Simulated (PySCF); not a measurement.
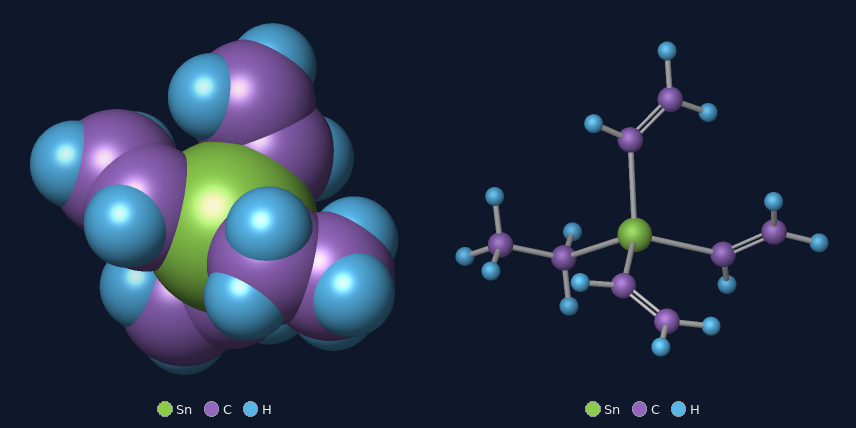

Figure drawn from computed geometries.

Two views of one molecule.

### Which formula does it have?

C8H14Sn, 23 atoms: 8 carbon, 14 hydrogen and 1 tin.

### Give a SMILES string for it.

C=[CH][Sn]([CH]=C)([CH]=C)[CH2]C

### Name functional groups in it.

Among them: alkene.

### Give the symmetry (Schoenflies symbol).

C1.

Cost: a run of the PBE0-D3(BJ)/def2-SVP geometry optimisation behind this (23 atoms in its input) took 6.1 min of wall time on one thread of Arm Neoverse V1, with a peak memory of 1 GiB. The host was shared with other jobs.
